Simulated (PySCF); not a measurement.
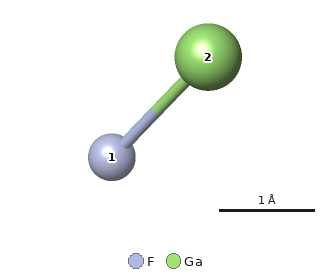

Fig. 1: The structure as given in the input (ball-and-stick view, seen at an oblique angle; atoms are numbered from 1 in the order of the input). Sticks mark near contacts. Bond lengths as drawn: F–Ga 1.80 Å.

## GaF (charge +1): geometry relaxation

The run: geometry relaxation of GaF, charge +1, multiplicity 2. Method and program: HF/3-21G, UHF (PySCF 2.14.0).

The atoms were displaced at random from an optimised geometry. The geometry is that of the parent species in another charge or spin state. Figures and captions count atoms from 1; the log counts them from 0 in places.

**Input file (run.py)**
```python
import numpy
from pyscf import gto, scf, symm
from pyscf.hessian import thermo
from pyscf.geomopt.geometric_solver import kernel as optimise

mol = gto.Mole()
mol.atom = '''
F     -0.013510    -0.020564    -0.003808
Ga     0.030408     0.087564     3.392444
'''
mol.charge = 1
mol.spin = 1
mol.verbose = 3
mol.unit = 'bohr'
mol.basis = '3-21g'
mol.max_memory = 1860
mol.build()

myscf = scf.UHF(mol)
myscf.conv_tol = 1e-10
myscf = myscf.newton()
converged, mol_eq = optimise(myscf, maxsteps=80)
print('converged:', converged)
print(mol_eq.tostring())

myscf.reset(mol_eq)
mol = mol_eq
myscf.kernel()
energy = myscf.e_tot
print(f'total energy: {energy:.8f} hartree')
hess = myscf.Hessian().kernel()
modes = thermo.harmonic_analysis(mol, hess)
print('frequencies (1/cm)', numpy.round(modes['freq_wavenumber'], 1))
symm.geom.TOLERANCE = 1e-3  # for the symmetry number
th = thermo.thermo(myscf, modes['freq_au'], 298.15, 101325)
thermo.dump_thermo(mol, th)
```

Run on 1 thread of AMD EPYC (Zen 5), 16 GiB of memory available, shared host.

Run as:
```bash
OMP_NUM_THREADS=1 python run.py
```

**Log**
```
#|     Arguments passed to driver run_optimizer():      |#
customengine              <pyscf.geomopt.geometric_solver.PySCFEngine object>
maxiter                   80
----------------------------------------------------------
Custom engine selected.
Bonds will be generated from interatomic distances less than 1.20 times sum of covalent radii
6 internal coordinates being used (instead of 6 Cartesians)
Internal coordinate system (atoms numbered from 1):
Distance 1-2
Translation-X 1-2
Translation-Y 1-2
Translation-Z 1-2
Rotation-A 1-2
Rotation-B 1-2
Rotation-C 1-2
<class 'geometric.internal.Distance'> : 1
<class 'geometric.internal.TranslationX'> : 1
<class 'geometric.internal.TranslationY'> : 1
<class 'geometric.internal.TranslationZ'> : 1
<class 'geometric.internal.RotationA'> : 1
<class 'geometric.internal.RotationB'> : 1
<class 'geometric.internal.RotationC'> : 1
> ===== Optimization Info: ====
> Job type: Energy minimization
> Maximum number of optimization cycles: 80
> Initial / maximum trust radius (Angstrom): 0.100 / 0.300
> Convergence Criteria:
> Will converge when all 5 criteria are reached:
>  |Delta-E| < 1.00e-06
>  RMS-Grad  < 3.00e-04
>  Max-Grad  < 4.50e-04
>  RMS-Disp  < 1.20e-03
>  Max-Disp  < 1.80e-03
> === End Optimization Info ===

Geometry optimization cycle 1
Cartesian coordinates (Angstrom)
 Atom        New coordinates             dX        dY        dZ
   F  -0.007149  -0.010882  -0.002015    0.000000  0.000000  0.000000
  Ga   0.016091   0.046337   1.795204    0.000000  0.000000  0.000000

WARN: HOMO -0.360447250640435 >= LUMO -0.360447250640435

converged SCF energy = -2012.46423990257  <S^2> = 0.77051338  2S+1 = 2.0204092
--------------- SecondOrderUHF_Scanner gradients ---------------
         x                y                z
0 F    -0.0008714888    -0.0021456428    -0.0673936768
1 Ga     0.0008714888     0.0021456428     0.0673936768
----------------------------------------------
cycle 1: E = -2012.4642399  dE = -2012.46  norm(grad) = 0.0953653
Step    0 : Gradient = 6.743e-02/6.743e-02 (rms/max) Energy = -2012.4642399026
Hessian Eigenvalues: 5.00000e-02 5.00000e-02 5.00000e-02 ... 5.00000e-02 5.00000e-02 2.62526e-01

Geometry optimization cycle 2
Cartesian coordinates (Angstrom)
 Atom        New coordinates             dX        dY        dZ
   F  -0.006271  -0.008719   0.065908    0.000878  0.002163  0.067923
  Ga   0.015213   0.044174   1.727281   -0.000878 -0.002163 -0.067923
converged SCF energy = -2012.4742592234  <S^2> = 0.75615595  2S+1 = 2.0061465
--------------- SecondOrderUHF_Scanner gradients ---------------
         x                y                z
0 F     0.0000382065     0.0000940661     0.0029545754
1 Ga    -0.0000382065    -0.0000940661    -0.0029545754
----------------------------------------------
cycle 2: E = -2012.47425922  dE = -0.0100193  norm(grad) = 0.00418087
Step    1 : Displace = 6.796e-02/6.796e-02 (rms/max) Trust = 1.000e-01 (=) Grad = 2.956e-03/2.956e-03 (rms/max) E (change) = -2012.4742592234 (-1.002e-02) Quality = 1.157
Hessian Eigenvalues: 5.00000e-02 5.00000e-02 5.00000e-02 ... 5.00000e-02 5.00000e-02 2.74035e-01

Geometry optimization cycle 3
Cartesian coordinates (Angstrom)
 Atom        New coordinates             dX        dY        dZ
   F  -0.006308  -0.008810   0.063055   -0.000037 -0.000091 -0.002853
  Ga   0.015250   0.044265   1.730134    0.000037  0.000091  0.002853
converged SCF energy = -2012.47426595045  <S^2> = 0.75639133  2S+1 = 2.0063812
--------------- SecondOrderUHF_Scanner gradients ---------------
         x                y                z
0 F    -0.0000217395    -0.0000535235    -0.0016811501
1 Ga     0.0000217395     0.0000535235     0.0016811501
----------------------------------------------
cycle 3: E = -2012.47426595  dE = -6.72705e-06  norm(grad) = 0.00237891
Step    2 : Displace = 2.854e-03/2.854e-03 (rms/max) Trust = 1.414e-01 (+) Grad = 1.682e-03/1.682e-03 (rms/max) E (change) = -2012.4742659504 (-6.727e-06) Quality = 0.422
Hessian Eigenvalues: 5.00000e-02 5.00000e-02 5.00000e-02 ... 5.00000e-02 5.00000e-02 4.29961e-01

Geometry optimization cycle 4
Cartesian coordinates (Angstrom)
 Atom        New coordinates             dX        dY        dZ
   F  -0.006294  -0.008777   0.064090    0.000013  0.000033  0.001035
  Ga   0.015236   0.044232   1.729099   -0.000013 -0.000033 -0.001035
converged SCF energy = -2012.47426928456  <S^2> = 0.75630406  2S+1 = 2.0062942
--------------- SecondOrderUHF_Scanner gradients ---------------
         x                y                z
0 F    -0.0000002423    -0.0000005966    -0.0000187376
1 Ga     0.0000002423     0.0000005966     0.0000187376
----------------------------------------------
cycle 4: E = -2012.47426928  dE = -3.33411e-06  norm(grad) = 2.65146e-05
Step    3 : Displace = 1.035e-03/1.035e-03 (rms/max) Trust = 1.414e-01 (=) Grad = 1.875e-05/1.875e-05 (rms/max) E (change) = -2012.4742692846 (-3.334e-06) Quality = 1.013
Hessian Eigenvalues: 5.00000e-02 5.00000e-02 5.00000e-02 ... 5.00000e-02 5.00000e-02 4.25169e-01

Geometry optimization cycle 5
Cartesian coordinates (Angstrom)
 Atom        New coordinates             dX        dY        dZ
   F  -0.006294  -0.008777   0.064102    0.000000  0.000000  0.000012
  Ga   0.015236   0.044232   1.729087   -0.000000 -0.000000 -0.000012
converged SCF energy = -2012.47426928496  <S^2> = 0.75630358  2S+1 = 2.0062937
--------------- SecondOrderUHF_Scanner gradients ---------------
         x                y                z
0 F     0.0000000008     0.0000000021     0.0000000654
1 Ga    -0.0000000008    -0.0000000021    -0.0000000654
----------------------------------------------
cycle 5: E = -2012.47426928  dE = -4.07908e-10  norm(grad) = 9.25501e-08
```

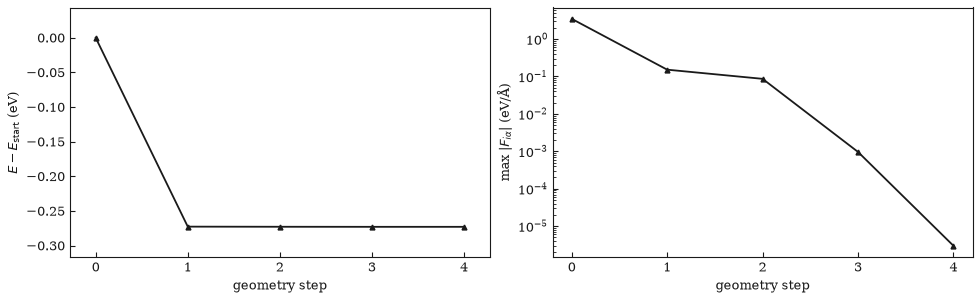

Fig. 2: Progress of the relaxation, step by step (steps are counted from 0).

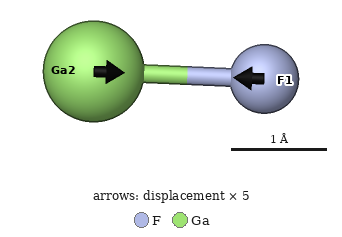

Fig. 3: The starting structure with the displacements as black arrows, magnified 5 times (ball-and-stick view, seen at a tilt). The two geometries are laid on each other by the best rigid fit. The largest moves after the best rigid fit, 0.066 Å, are those of F1 and Ga2. By element the largest moves are Ga 0.066 Å, F 0.066 Å. Among the contacts that change: F1–Ga2 1.798 → 1.666 Å. After 4 geometry steps the energy has fallen by 0.273 eV. The largest force component goes from 3.5 to under 0.0001 eV/Å. (Atoms are counted from 1 in the order of the input.)

```
Step    4 : Displace = 1.167e-05/1.167e-05 (rms/max) Trust = 2.000e-01 (+) Grad = 6.544e-08/6.544e-08 (rms/max) E (change) = -2012.4742692850 (-4.079e-10) Quality = 0.987
Hessian Eigenvalues: 5.00000e-02 5.00000e-02 5.00000e-02 ... 5.00000e-02 5.00000e-02 4.25169e-01
Converged! =D

converged: True
F          -0.00629421       -0.00877701        0.06410154
Ga          0.01523625        0.04423189        1.72908741

WARN: HOMO -0.34377338413675 >= LUMO -0.34377338413675

converged SCF energy = -2012.47426928496  <S^2> = 0.75630281  2S+1 = 2.0062929
total energy: -2012.47426928 hartree
frequencies (1/cm) [870.3]
temperature 298.1500 [K]
pressure 101325.00 [Pa]
Rotational constants [GHz] inf 12.19604 12.19604
Symmetry number 1
Zero-point energy (ZPE) 0.00198 [Eh]   5205.534 [J/mol]
                           tot       elec      trans        rot        vib
Entropy [J/mol/K]       231.248      5.763    164.688     60.140      0.657
Cv [J/mol/K]             23.053      0.000     12.472      8.314      2.267
Cp [J/mol/K]             31.368      0.000     20.786      8.314      2.267
Internal energy [J/mol]                      3718.434   2478.956   5364.066
Internal energy [Eh]   -2012.46987  -2012.47427
Enthalpy [J/mol]                             6197.391   2478.956   5364.066
Enthalpy [Eh]          -2012.46892
Gibbs free energy [J/mol]                  -42904.218 -15451.823   5168.071
Gibbs free energy [Eh] -2012.49518
```

**Trajectory as extended XYZ (Å, eV, eV/Å), 5 frames, from step=0 to step=4**
```
2
Properties=species:S:1:pos:R:3:forces:R:3 step=0 energy=-54761.94174
F    -0.0071   -0.0109   -0.0020    0.0448   0.1103   3.4655
Ga    0.0161    0.0463    1.7952   -0.0448  -0.1103  -3.4655
2
Properties=species:S:1:pos:R:3:forces:R:3 step=1 energy=-54762.21438
F    -0.0063   -0.0087    0.0659   -0.0020  -0.0048  -0.1519
Ga    0.0152    0.0442    1.7273    0.0020   0.0048   0.1519
2
Properties=species:S:1:pos:R:3:forces:R:3 step=2 energy=-54762.21456
F    -0.0063   -0.0088    0.0631    0.0011   0.0028   0.0864
Ga    0.0152    0.0443    1.7301   -0.0011  -0.0028  -0.0864
2
Properties=species:S:1:pos:R:3:forces:R:3 step=3 energy=-54762.21465
F    -0.0063   -0.0088    0.0641    0.0000   0.0000   0.0010
Ga    0.0152    0.0442    1.7291    0.0000   0.0000  -0.0010
2
Properties=species:S:1:pos:R:3:forces:R:3 step=4 energy=-54762.21465
F    -0.0063   -0.0088    0.0641    0.0000   0.0000   0.0000
Ga    0.0152    0.0442    1.7291    0.0000   0.0000   0.0000
```

**Results in brief**

| quantity | value |
| --- | --- |
| outcome | converged |
| total energy | −2012.474269 hartree |
| basis functions | 31 |
| ⟨S²⟩ | 0.756 |
| zero-point energy | 0.001983 hartree |
| wavenumbers, lowest and highest | 870 cm⁻¹ |
| wall time | 2.5 s |
| peak memory | 0.14 GiB |

**Remarks**

The record of the run, not the program, notes: dipole of an ion depends on the origin.
